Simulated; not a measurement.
Run report: HfH2ClO2F, molecular dynamics (part 1 of 6)

- system: HfH2ClO2F
- method: RKS PBE0/def2-SVP

It belongs to a series of runs on one base structure; here: dynamics from the last frame of an earlier run. Figures and captions count atoms from 1; the log counts them from 0 in places.

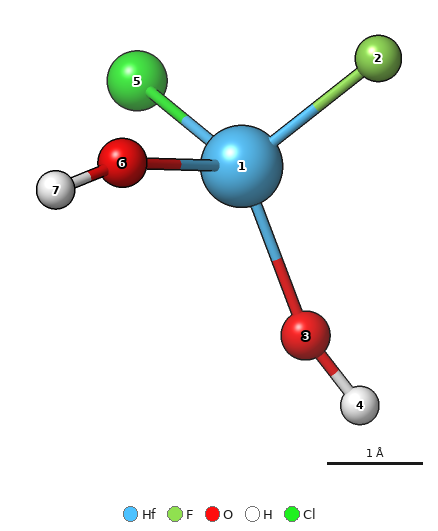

Figure 1. The input geometry (ball-and-stick view, seen at a tilt; atoms are numbered from 1 in the order of the input). Sticks mark near contacts. Bond lengths as drawn: Cl–Hf 2.41 Å, F–Hf 1.91 Å, Hf–O 1.94 Å and H–O 0.95 to 0.96 Å.

Input:
```yaml
crystal:
  periodic: [false, false, false]
  atoms:
    - { symbol: Hf, position_ang: [-0.016712, -0.043797, 0.110155] }
    - { symbol: F, position_ang: [0.118133, 0.182758, 2.003985] }
    - { symbol: O, position_ang: [1.748559, -0.333137, -0.64814] }
    - { symbol: H, position_ang: [2.692374, -0.370099, -0.77603] }
    - { symbol: Cl, position_ang: [-1.033559, 1.889114, -0.900606] }
    - { symbol: O, position_ang: [-1.211234, -1.555419, -0.131426] }
    - { symbol: H, position_ang: [-1.624276, -2.311789, -0.548652] }
basis:
  gaussian: { orbitals: def2-SVP }
hamiltonian:
  xc: pbe0
md:
  timestep: 0.5
  n_steps: 250
  ensemble: nve
  temperature: 200.0
  initial_velocities: maxwell_boltzmann
  seed: 552111
  masses: [{ species: H, mass: 10.0 }]
```

Hardware: 2 threads of Arm Neoverse V2, 24 GiB of memory available, shared host.

Run as:
```bash
dft run input.yaml --threads 2 --pin off --max-ram 3072MiB --backend cpu --events-out ev --progress --plain --runs-dir out
```

What the program printed:
```
Engine: dft, aarch64-unknown-linux-gnu
Functional definition: PBE0
  parameter a = 0.25
  parameter kappa = 0.804
  parameter beta = 0.06672455060314922
  exchange = (1 - a)*pbe_x(kappa = kappa, mu = beta*pi^2/3) + a*exact_x
  correlation = pbe_c(beta = beta)
1037 factors; integrals over basis functions are off by at most 4.1e-4 eV
mean field evaluation 1: about -20649.3662 eV, gradient 7.9e1 eV
mean field evaluation 2: about -20600.2053 eV, gradient 1.8e2 eV
mean field evaluation 4: about -20660.2723 eV, gradient 6.3e0 eV
mean field evaluation 8: about -20660.3896 eV, gradient 4.9e-1 eV
mean field evaluation 16: about -20660.3902 eV, gradient 2.0e-5 eV
mean field -20660.39020870 eV, -759.2553360542 hartree, gradient 1.9e-5 eV, S^2 0.000000; 0 other end points of the search recorded, 0 dependent functions left out
the calculation of the forces begins
reference -20660.39026553 eV, -759.2553381428 hartree; 28, 28 occupied and 74, 74 virtual orbitals, 1037 factors
md step     0: t =     0.00 fs  T =   200.0 K  F+E_penalty+E_count = -20660.39020870 eV  E_kin = 0.129260 eV  conserved = -20660.26094870 eV  (29 SCF iters)
these checks for a lower state are left out or cut short: starts, cluster_reference, orbital_swaps, neighbouring_geometries, increment
1037 factors; integrals over basis functions are off by at most 4.1e-4 eV
mean field -20660.39207037 eV, -759.2554044692 hartree, gradient 1.4e-5 eV, S^2 0.000000; 0 other end points of the search recorded, 0 dependent functions left out
the calculation of the forces begins
reference -20660.39212721 eV, -759.2554065582 hartree; 28, 28 occupied and 74, 74 virtual orbitals, 1037 factors
md step     1: t =     0.50 fs  T =   202.9 K  F+E_penalty+E_count = -20660.39207037 eV  E_kin = 0.131114 eV  conserved = -20660.26095667 eV  (32 SCF iters)
[... from here on the SCF iterations and repeated set-up lines of each step are left out, up to the last step ...]
md step     2: t =     1.00 fs  T =   205.4 K  F+E_penalty+E_count = -20660.39370970 eV  E_kin = 0.132746 eV  conserved = -20660.26096323 eV  (32 SCF iters)
md step     3: t =     1.50 fs  T =   207.4 K  F+E_penalty+E_count = -20660.39502341 eV  E_kin = 0.134056 eV  conserved = -20660.26096787 eV  (32 SCF iters)
md step     4: t =     2.00 fs  T =   208.8 K  F+E_penalty+E_count = -20660.39593866 eV  E_kin = 0.134968 eV  conserved = -20660.26097028 eV  (32 SCF iters)
md step     5: t =     2.50 fs  T =   209.6 K  F+E_penalty+E_count = -20660.39641796 eV  E_kin = 0.135448 eV  conserved = -20660.26097037 eV  (32 SCF iters)
md step     6: t =     3.00 fs  T =   209.6 K  F+E_penalty+E_count = -20660.39646081 eV  E_kin = 0.135493 eV  conserved = -20660.26096825 eV  (32 SCF iters)
md step     7: t =     3.50 fs  T =   209.1 K  F+E_penalty+E_count = -20660.39610180 eV  E_kin = 0.135138 eV  conserved = -20660.26096423 eV  (32 SCF iters)
md step     8: t =     4.00 fs  T =   208.0 K  F+E_penalty+E_count = -20660.39540591 eV  E_kin = 0.134447 eV  conserved = -20660.26095876 eV  (32 SCF iters)
md step     9: t =     4.50 fs  T =   206.6 K  F+E_penalty+E_count = -20660.39446131 eV  E_kin = 0.133509 eV  conserved = -20660.26095238 eV  (32 SCF iters)
md step    10: t =     5.00 fs  T =   204.9 K  F+E_penalty+E_count = -20660.39337061 eV  E_kin = 0.132425 eV  conserved = -20660.26094571 eV  (32 SCF iters)
md step    11: t =     5.50 fs  T =   203.2 K  F+E_penalty+E_count = -20660.39224110 eV  E_kin = 0.131302 eV  conserved = -20660.26093936 eV  (32 SCF iters)
md step    12: t =     6.00 fs  T =   201.5 K  F+E_penalty+E_count = -20660.39117503 eV  E_kin = 0.130241 eV  conserved = -20660.26093389 eV  (32 SCF iters)
md step    13: t =     6.50 fs  T =   200.1 K  F+E_penalty+E_count = -20660.39026039 eV  E_kin = 0.129331 eV  conserved = -20660.26092979 eV  (32 SCF iters)
md step    14: t =     7.00 fs  T =   199.0 K  F+E_penalty+E_count = -20660.38956303 eV  E_kin = 0.128636 eV  conserved = -20660.26092745 eV  (32 SCF iters)
md step    15: t =     7.50 fs  T =   198.3 K  F+E_penalty+E_count = -20660.38912056 eV  E_kin = 0.128193 eV  conserved = -20660.26092712 eV  (32 SCF iters)
md step    16: t =     8.00 fs  T =   198.1 K  F+E_penalty+E_count = -20660.38893850 eV  E_kin = 0.128010 eV  conserved = -20660.26092887 eV  (32 SCF iters)
md step    17: t =     8.50 fs  T =   198.1 K  F+E_penalty+E_count = -20660.38898894 eV  E_kin = 0.128056 eV  conserved = -20660.26093262 eV  (32 SCF iters)
md step    18: t =     9.00 fs  T =   198.5 K  F+E_penalty+E_count = -20660.38921200 eV  E_kin = 0.128274 eV  conserved = -20660.26093813 eV  (29 SCF iters)
md step    19: t =     9.50 fs  T =   198.9 K  F+E_penalty+E_count = -20660.38951979 eV  E_kin = 0.128575 eV  conserved = -20660.26094500 eV  (33 SCF iters)
md step    20: t =    10.00 fs  T =   199.4 K  F+E_penalty+E_count = -20660.38980317 eV  E_kin = 0.128851 eV  conserved = -20660.26095267 eV  (33 SCF iters)
md step    21: t =    10.50 fs  T =   199.6 K  F+E_penalty+E_count = -20660.38994049 eV  E_kin = 0.128980 eV  conserved = -20660.26096049 eV  (33 SCF iters)
md step    22: t =    11.00 fs  T =   199.4 K  F+E_penalty+E_count = -20660.38980815 eV  E_kin = 0.128840 eV  conserved = -20660.26096774 eV  (33 SCF iters)
md step    23: t =    11.50 fs  T =   198.5 K  F+E_penalty+E_count = -20660.38929200 eV  E_kin = 0.128318 eV  conserved = -20660.26097371 eV  (33 SCF iters)
md step    24: t =    12.00 fs  T =   197.0 K  F+E_penalty+E_count = -20660.38829874 eV  E_kin = 0.127321 eV  conserved = -20660.26097773 eV  (33 SCF iters)
md step    25: t =    12.50 fs  T =   194.6 K  F+E_penalty+E_count = -20660.38676630 eV  E_kin = 0.125787 eV  conserved = -20660.26097929 eV  (33 SCF iters)
md step    26: t =    13.00 fs  T =   191.4 K  F+E_penalty+E_count = -20660.38467201 eV  E_kin = 0.123694 eV  conserved = -20660.26097807 eV  (33 SCF iters)
md step    27: t =    13.50 fs  T =   187.3 K  F+E_penalty+E_count = -20660.38203759 eV  E_kin = 0.121064 eV  conserved = -20660.26097399 eV  (33 SCF iters)
md step    28: t =    14.00 fs  T =   182.5 K  F+E_penalty+E_count = -20660.37893001 eV  E_kin = 0.117963 eV  conserved = -20660.26096727 eV  (33 SCF iters)
md step    29: t =    14.50 fs  T =   177.2 K  F+E_penalty+E_count = -20660.37545738 eV  E_kin = 0.114499 eV  conserved = -20660.26095808 eV  (33 SCF iters)
md step    30: t =    15.00 fs  T =   171.5 K  F+E_penalty+E_count = -20660.37176204 eV  E_kin = 0.110814 eV  conserved = -20660.26094792 eV  (33 SCF iters)
md step    31: t =    15.50 fs  T =   165.7 K  F+E_penalty+E_count = -20660.36800591 eV  E_kin = 0.107068 eV  conserved = -20660.26093741 eV  (33 SCF iters)
md step    32: t =    16.00 fs  T =   160.0 K  F+E_penalty+E_count = -20660.36435638 eV  E_kin = 0.103429 eV  conserved = -20660.26092760 eV  (33 SCF iters)
md step    33: t =    16.50 fs  T =   154.8 K  F+E_penalty+E_count = -20660.36096932 eV  E_kin = 0.100050 eV  conserved = -20660.26091952 eV  (33 SCF iters)
md step    34: t =    17.00 fs  T =   150.2 K  F+E_penalty+E_count = -20660.35797310 eV  E_kin = 0.097059 eV  conserved = -20660.26091422 eV  (33 SCF iters)
md step    35: t =    17.50 fs  T =   146.3 K  F+E_penalty+E_count = -20660.35545450 eV  E_kin = 0.094543 eV  conserved = -20660.26091186 eV  (32 SCF iters)
md step    36: t =    18.00 fs  T =   143.2 K  F+E_penalty+E_count = -20660.35345110 eV  E_kin = 0.092538 eV  conserved = -20660.26091284 eV  (29 SCF iters)
md step    37: t =    18.50 fs  T =   140.8 K  F+E_penalty+E_count = -20660.35194739 eV  E_kin = 0.091030 eV  conserved = -20660.26091697 eV  (32 SCF iters)
md step    38: t =    19.00 fs  T =   139.2 K  F+E_penalty+E_count = -20660.35087814 eV  E_kin = 0.089954 eV  conserved = -20660.26092367 eV  (32 SCF iters)
md step    39: t =    19.50 fs  T =   138.0 K  F+E_penalty+E_count = -20660.35013730 eV  E_kin = 0.089205 eV  conserved = -20660.26093208 eV  (32 SCF iters)
md step    40: t =    20.00 fs  T =   137.2 K  F+E_penalty+E_count = -20660.34959149 eV  E_kin = 0.088650 eV  conserved = -20660.26094118 eV  (32 SCF iters)
md step    41: t =    20.50 fs  T =   136.4 K  F+E_penalty+E_count = -20660.34909627 eV  E_kin = 0.088146 eV  conserved = -20660.26094989 eV  (32 SCF iters)
md step    42: t =    21.00 fs  T =   135.5 K  F+E_penalty+E_count = -20660.34851306 eV  E_kin = 0.087556 eV  conserved = -20660.26095722 eV  (32 SCF iters)
md step    43: t =    21.50 fs  T =   134.2 K  F+E_penalty+E_count = -20660.34772474 eV  E_kin = 0.086762 eV  conserved = -20660.26096239 eV  (32 SCF iters)
md step    44: t =    22.00 fs  T =   132.6 K  F+E_penalty+E_count = -20660.34664810 eV  E_kin = 0.085683 eV  conserved = -20660.26096491 eV  (32 SCF iters)
md step    45: t =    22.50 fs  T =   130.4 K  F+E_penalty+E_count = -20660.34524192 eV  E_kin = 0.084277 eV  conserved = -20660.26096456 eV  (32 SCF iters)
md step    46: t =    23.00 fs  T =   127.7 K  F+E_penalty+E_count = -20660.34351023 eV  E_kin = 0.082549 eV  conserved = -20660.26096148 eV  (32 SCF iters)
md step    47: t =    23.50 fs  T =   124.6 K  F+E_penalty+E_count = -20660.34150052 eV  E_kin = 0.080544 eV  conserved = -20660.26095606 eV  (32 SCF iters)
md step    48: t =    24.00 fs  T =   121.2 K  F+E_penalty+E_count = -20660.33929787 eV  E_kin = 0.078349 eV  conserved = -20660.26094909 eV  (32 SCF iters)
md step    49: t =    24.50 fs  T =   117.7 K  F+E_penalty+E_count = -20660.33701465 eV  E_kin = 0.076074 eV  conserved = -20660.26094095 eV  (32 SCF iters)
md step    50: t =    25.00 fs  T =   114.3 K  F+E_penalty+E_count = -20660.33477980 eV  E_kin = 0.073847 eV  conserved = -20660.26093262 eV  (32 SCF iters)
md step    51: t =    25.50 fs  T =   111.1 K  F+E_penalty+E_count = -20660.33272528 eV  E_kin = 0.071800 eV  conserved = -20660.26092490 eV  (32 SCF iters)
md step    52: t =    26.00 fs  T =   108.4 K  F+E_penalty+E_count = -20660.33097366 eV  E_kin = 0.070055 eV  conserved = -20660.26091860 eV  (32 SCF iters)
md step    53: t =    26.50 fs  T =   106.3 K  F+E_penalty+E_count = -20660.32962635 eV  E_kin = 0.068712 eV  conserved = -20660.26091411 eV  (32 SCF iters)
md step    54: t =    27.00 fs  T =   105.0 K  F+E_penalty+E_count = -20660.32875487 eV  E_kin = 0.067843 eV  conserved = -20660.26091193 eV  (32 SCF iters)
md step    55: t =    27.50 fs  T =   104.4 K  F+E_penalty+E_count = -20660.32839398 eV  E_kin = 0.067482 eV  conserved = -20660.26091223 eV  (29 SCF iters)
md step    56: t =    28.00 fs  T =   104.6 K  F+E_penalty+E_count = -20660.32853855 eV  E_kin = 0.067624 eV  conserved = -20660.26091504 eV  (32 SCF iters)
md step    57: t =    28.50 fs  T =   105.6 K  F+E_penalty+E_count = -20660.32914357 eV  E_kin = 0.068223 eV  conserved = -20660.26092013 eV  (32 SCF iters)
md step    58: t =    29.00 fs  T =   107.1 K  F+E_penalty+E_count = -20660.33012757 eV  E_kin = 0.069200 eV  conserved = -20660.26092711 eV  (32 SCF iters)
md step    59: t =    29.50 fs  T =   109.0 K  F+E_penalty+E_count = -20660.33137894 eV  E_kin = 0.070444 eV  conserved = -20660.26093531 eV  (32 SCF iters)
md step    60: t =    30.00 fs  T =   111.1 K  F+E_penalty+E_count = -20660.33276525 eV  E_kin = 0.071821 eV  conserved = -20660.26094425 eV  (32 SCF iters)
md step    61: t =    30.50 fs  T =   113.2 K  F+E_penalty+E_count = -20660.33414353 eV  E_kin = 0.073190 eV  conserved = -20660.26095308 eV  (32 SCF iters)
md step    62: t =    31.00 fs  T =   115.1 K  F+E_penalty+E_count = -20660.33537248 eV  E_kin = 0.074411 eV  conserved = -20660.26096107 eV  (32 SCF iters)
md step    63: t =    31.50 fs  T =   116.6 K  F+E_penalty+E_count = -20660.33632442 eV  E_kin = 0.075357 eV  conserved = -20660.26096751 eV  (32 SCF iters)
md step    64: t =    32.00 fs  T =   117.5 K  F+E_penalty+E_count = -20660.33689628 eV  E_kin = 0.075924 eV  conserved = -20660.26097183 eV  (32 SCF iters)
md step    65: t =    32.50 fs  T =   117.7 K  F+E_penalty+E_count = -20660.33701890 eV  E_kin = 0.076045 eV  conserved = -20660.26097374 eV  (32 SCF iters)
md step    66: t =    33.00 fs  T =   117.1 K  F+E_penalty+E_count = -20660.33666313 eV  E_kin = 0.075690 eV  conserved = -20660.26097306 eV  (32 SCF iters)
md step    67: t =    33.50 fs  T =   115.8 K  F+E_penalty+E_count = -20660.33584227 eV  E_kin = 0.074873 eV  conserved = -20660.26096956 eV  (31 SCF iters)
md step    68: t =    34.00 fs  T =   114.0 K  F+E_penalty+E_count = -20660.33461167 eV  E_kin = 0.073648 eV  conserved = -20660.26096379 eV  (32 SCF iters)
md step    69: t =    34.50 fs  T =   111.6 K  F+E_penalty+E_count = -20660.33306254 eV  E_kin = 0.072106 eV  conserved = -20660.26095631 eV  (32 SCF iters)
md step    70: t =    35.00 fs  T =   108.9 K  F+E_penalty+E_count = -20660.33131297 eV  E_kin = 0.070365 eV  conserved = -20660.26094790 eV  (32 SCF iters)
md step    71: t =    35.50 fs  T =   106.1 K  F+E_penalty+E_count = -20660.32949583 eV  E_kin = 0.068556 eV  conserved = -20660.26093943 eV  (32 SCF iters)
md step    72: t =    36.00 fs  T =   103.4 K  F+E_penalty+E_count = -20660.32774499 eV  E_kin = 0.066813 eV  conserved = -20660.26093178 eV  (32 SCF iters)
md step    73: t =    36.50 fs  T =   101.0 K  F+E_penalty+E_count = -20660.32618127 eV  E_kin = 0.065256 eV  conserved = -20660.26092576 eV  (31 SCF iters)
md step    74: t =    37.00 fs  T =    99.0 K  F+E_penalty+E_count = -20660.32489976 eV  E_kin = 0.063978 eV  conserved = -20660.26092198 eV  (29 SCF iters)
md step    75: t =    37.50 fs  T =    97.5 K  F+E_penalty+E_count = -20660.32396008 eV  E_kin = 0.063039 eV  conserved = -20660.26092080 eV  (32 SCF iters)
md step    76: t =    38.00 fs  T =    96.6 K  F+E_penalty+E_count = -20660.32338054 eV  E_kin = 0.062458 eV  conserved = -20660.26092231 eV  (32 SCF iters)
md step    77: t =    38.50 fs  T =    96.3 K  F+E_penalty+E_count = -20660.32313709 eV  E_kin = 0.062211 eV  conserved = -20660.26092625 eV  (32 SCF iters)
md step    78: t =    39.00 fs  T =    96.3 K  F+E_penalty+E_count = -20660.32316687 eV  E_kin = 0.062235 eV  conserved = -20660.26093213 eV  (32 SCF iters)
md step    79: t =    39.50 fs  T =    96.6 K  F+E_penalty+E_count = -20660.32337613 eV  E_kin = 0.062437 eV  conserved = -20660.26093925 eV  (32 SCF iters)
md step    80: t =    40.00 fs  T =    97.0 K  F+E_penalty+E_count = -20660.32365114 eV  E_kin = 0.062704 eV  conserved = -20660.26094680 eV  (32 SCF iters)
md step    81: t =    40.50 fs  T =    97.3 K  F+E_penalty+E_count = -20660.32387093 eV  E_kin = 0.062917 eV  conserved = -20660.26095396 eV  (33 SCF iters)
md step    82: t =    41.00 fs  T =    97.4 K  F+E_penalty+E_count = -20660.32392038 eV  E_kin = 0.062960 eV  conserved = -20660.26095998 eV  (33 SCF iters)
md step    83: t =    41.50 fs  T =    97.1 K  F+E_penalty+E_count = -20660.32370196 eV  E_kin = 0.062738 eV  conserved = -20660.26096428 eV  (33 SCF iters)
md step    84: t =    42.00 fs  T =    96.2 K  F+E_penalty+E_count = -20660.32314529 eV  E_kin = 0.062179 eV  conserved = -20660.26096645 eV  (33 SCF iters)
md step    85: t =    42.50 fs  T =    94.8 K  F+E_penalty+E_count = -20660.32221350 eV  E_kin = 0.061247 eV  conserved = -20660.26096633 eV  (33 SCF iters)
md step    86: t =    43.00 fs  T =    92.7 K  F+E_penalty+E_count = -20660.32090602 eV  E_kin = 0.059942 eV  conserved = -20660.26096397 eV  (33 SCF iters)
md step    87: t =    43.50 fs  T =    90.2 K  F+E_penalty+E_count = -20660.31925797 eV  E_kin = 0.058298 eV  conserved = -20660.26095963 eV  (33 SCF iters)
md step    88: t =    44.00 fs  T =    87.2 K  F+E_penalty+E_count = -20660.31733637 eV  E_kin = 0.056383 eV  conserved = -20660.26095370 eV  (33 SCF iters)
md step    89: t =    44.50 fs  T =    84.0 K  F+E_penalty+E_count = -20660.31523374 eV  E_kin = 0.054287 eV  conserved = -20660.26094670 eV  (33 SCF iters)
md step    90: t =    45.00 fs  T =    80.6 K  F+E_penalty+E_count = -20660.31306005 eV  E_kin = 0.052121 eV  conserved = -20660.26093920 eV  (33 SCF iters)
md step    91: t =    45.50 fs  T =    77.4 K  F+E_penalty+E_count = -20660.31093365 eV  E_kin = 0.050002 eV  conserved = -20660.26093179 eV  (34 SCF iters)
md step    92: t =    46.00 fs  T =    74.3 K  F+E_penalty+E_count = -20660.30897191 eV  E_kin = 0.048047 eV  conserved = -20660.26092501 eV  (29 SCF iters)
md step    93: t =    46.50 fs  T =    71.7 K  F+E_penalty+E_count = -20660.30728253 eV  E_kin = 0.046363 eV  conserved = -20660.26091933 eV  (33 SCF iters)
md step    94: t =    47.00 fs  T =    69.7 K  F+E_penalty+E_count = -20660.30595583 eV  E_kin = 0.045041 eV  conserved = -20660.26091513 eV  (33 SCF iters)
md step    95: t =    47.50 fs  T =    68.3 K  F+E_penalty+E_count = -20660.30505859 eV  E_kin = 0.044146 eV  conserved = -20660.26091268 eV  (33 SCF iters)
md step    96: t =    48.00 fs  T =    67.6 K  F+E_penalty+E_count = -20660.30462984 eV  E_kin = 0.043718 eV  conserved = -20660.26091211 eV  (33 SCF iters)
md step    97: t =    48.50 fs  T =    67.7 K  F+E_penalty+E_count = -20660.30467858 eV  E_kin = 0.043765 eV  conserved = -20660.26091333 eV  (33 SCF iters)
md step    98: t =    49.00 fs  T =    68.5 K  F+E_penalty+E_count = -20660.30518413 eV  E_kin = 0.044268 eV  conserved = -20660.26091638 eV  (33 SCF iters)
md step    99: t =    49.50 fs  T =    69.9 K  F+E_penalty+E_count = -20660.30609765 eV  E_kin = 0.045177 eV  conserved = -20660.26092093 eV  (33 SCF iters)
md step   100: t =    50.00 fs  T =    71.8 K  F+E_penalty+E_count = -20660.30734661 eV  E_kin = 0.046420 eV  conserved = -20660.26092661 eV  (33 SCF iters)
md step   101: t =    50.50 fs  T =    74.1 K  F+E_penalty+E_count = -20660.30884050 eV  E_kin = 0.047908 eV  conserved = -20660.26093298 eV  (33 SCF iters)
md step   102: t =    51.00 fs  T =    76.6 K  F+E_penalty+E_count = -20660.31047802 eV  E_kin = 0.049539 eV  conserved = -20660.26093952 eV  (33 SCF iters)
md step   103: t =    51.50 fs  T =    79.2 K  F+E_penalty+E_count = -20660.31215526 eV  E_kin = 0.051210 eV  conserved = -20660.26094571 eV  (33 SCF iters)
md step   104: t =    52.00 fs  T =    81.7 K  F+E_penalty+E_count = -20660.31377415 eV  E_kin = 0.052823 eV  conserved = -20660.26095101 eV  (33 SCF iters)
md step   105: t =    52.50 fs  T =    84.0 K  F+E_penalty+E_count = -20660.31525092 eV  E_kin = 0.054296 eV  conserved = -20660.26095497 eV  (33 SCF iters)
md step   106: t =    53.00 fs  T =    86.0 K  F+E_penalty+E_count = -20660.31652343 eV  E_kin = 0.055566 eV  conserved = -20660.26095720 eV  (33 SCF iters)
md step   107: t =    53.50 fs  T =    87.6 K  F+E_penalty+E_count = -20660.31755708 eV  E_kin = 0.056600 eV  conserved = -20660.26095748 eV  (33 SCF iters)
md step   108: t =    54.00 fs  T =    88.8 K  F+E_penalty+E_count = -20660.31834855 eV  E_kin = 0.057393 eV  conserved = -20660.26095573 eV  (33 SCF iters)
md step   109: t =    54.50 fs  T =    89.7 K  F+E_penalty+E_count = -20660.31892671 eV  E_kin = 0.057975 eV  conserved = -20660.26095206 eV  (33 SCF iters)
md step   110: t =    55.00 fs  T =    90.4 K  F+E_penalty+E_count = -20660.31935057 eV  E_kin = 0.058404 eV  conserved = -20660.26094682 eV  (29 SCF iters)
md step   111: t =    55.50 fs  T =    90.9 K  F+E_penalty+E_count = -20660.31970406 eV  E_kin = 0.058764 eV  conserved = -20660.26094049 eV  (33 SCF iters)
md step   112: t =    56.00 fs  T =    91.5 K  F+E_penalty+E_count = -20660.32008784 eV  E_kin = 0.059154 eV  conserved = -20660.26093353 eV  (33 SCF iters)
md step   113: t =    56.50 fs  T =    92.3 K  F+E_penalty+E_count = -20660.32060977 eV  E_kin = 0.059683 eV  conserved = -20660.26092705 eV  (33 SCF iters)
md step   114: t =    57.00 fs  T =    93.5 K  F+E_penalty+E_count = -20660.32137219 eV  E_kin = 0.060451 eV  conserved = -20660.26092161 eV  (32 SCF iters)
md step   115: t =    57.50 fs  T =    95.2 K  F+E_penalty+E_count = -20660.32246101 eV  E_kin = 0.061543 eV  conserved = -20660.26091788 eV  (32 SCF iters)
md step   116: t =    58.00 fs  T =    97.5 K  F+E_penalty+E_count = -20660.32393499 eV  E_kin = 0.063019 eV  conserved = -20660.26091637 eV  (32 SCF iters)
md step   117: t =    58.50 fs  T =   100.4 K  F+E_penalty+E_count = -20660.32581778 eV  E_kin = 0.064900 eV  conserved = -20660.26091737 eV  (32 SCF iters)
md step   118: t =    59.00 fs  T =   103.9 K  F+E_penalty+E_count = -20660.32809331 eV  E_kin = 0.067172 eV  conserved = -20660.26092093 eV  (32 SCF iters)
md step   119: t =    59.50 fs  T =   108.0 K  F+E_penalty+E_count = -20660.33070540 eV  E_kin = 0.069779 eV  conserved = -20660.26092678 eV  (32 SCF iters)
```

Timing: the PBE0/def2-SVP dynamics run behind this (7 atoms in its input) took 12 min (wall time) on 2 threads of Arm Neoverse V2. The machine was shared with other jobs. The program was a development build.
